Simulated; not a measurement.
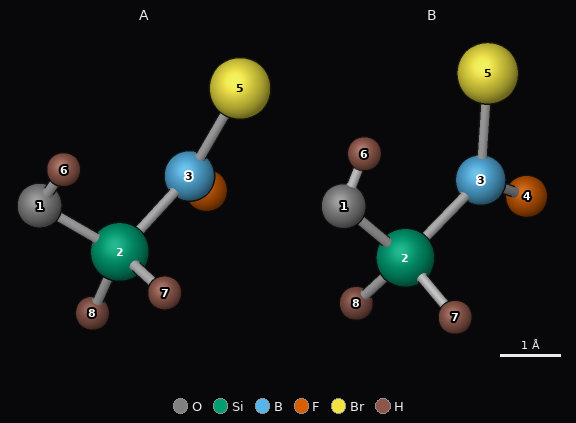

Two geometries of BSiH3OBrF (coarse preliminary run), drawn at one scale. One is the start of a relaxation, the other its converged end. A ball-and-stick model, seen from a free direction.

The calculation used RKS PBE-D4/def2-SVP. Set-up: force threshold 0.03 eV/Å; at most 200 steps.

Question: Which one is relaxed?

Answer: Structure B is the relaxed one. The start comes from a force field. Over 14 accepted moves (15 points after the start) the energy falls by 43.7 kJ/mol. Largest force component: 3 eV/Å at the start, 0.028 eV/Å at the end. The line search rejected the trial step at point 10 of the run, counted from 0. The largest move after the best rigid fit is that of Br5, 0.76 Å. By element the largest moves are Br 0.76 Å, F 0.65 Å, H 0.52 Å, O 0.45 Å, Si 0.11 Å, B 0.10 Å. Some distances before and after: B3–F4 1.405 → 1.326 Å, O1–H6 1.053 → 0.976 Å, Si2–B3 1.968 → 2.036 Å, Si2–H8 1.460 → 1.503 Å. Bond angles that change, for instance: Si2–O1–H6 103.9° → 112.5°, Si2–B3–F4 117.7° → 125.6°, F4–B3–Br5 122.4° → 117.2°. Among other motions, groups turn about O1–Si2 by about 45°, Si2–B3 by about 45°. The run took 22 s on 4 threads of Arm Neoverse V1 (shared host).
